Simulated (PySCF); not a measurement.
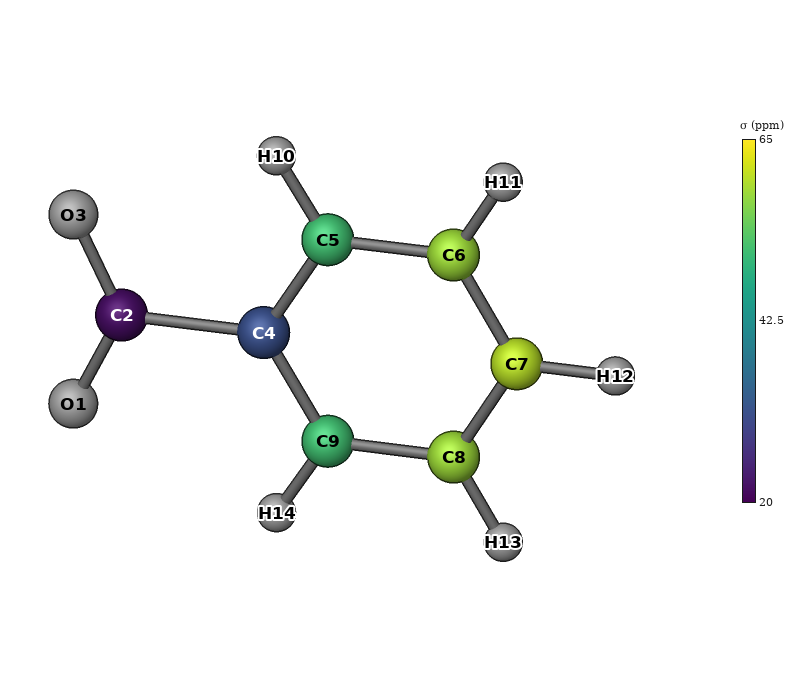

Atoms are coloured by their isotropic NMR shieldings (C only, the others grey). State: charge −1, singlet. Geometry: an end point of a reaction path computed with GFN2-xTB. Method: GIAO PBE0/pcSseg-1 NMR shielding, non-relativistic, gas phase (PySCF 2.14.0).

List the isotropic NMR shieldings of the C atoms.

```json
{"atom": "C2", "σ (ppm)": "21.8"}
{"atom": "C4", "σ (ppm)": "31.1"}
{"atom": "C5", "σ (ppm)": "51.4"}
{"atom": "C6", "σ (ppm)": "58.4"}
{"atom": "C7", "σ (ppm)": "60.3"}
{"atom": "C8", "σ (ppm)": "58.4"}
{"atom": "C9", "σ (ppm)": "51.4"}
```

Run time: the PBE0/pcSseg-1 NMR shielding run behind this (14 atoms in its input) needed 72 s on one thread of Intel Xeon at 2.5 GHz, with a peak memory of 0.8 GiB. The host was shared, so the time is rough.
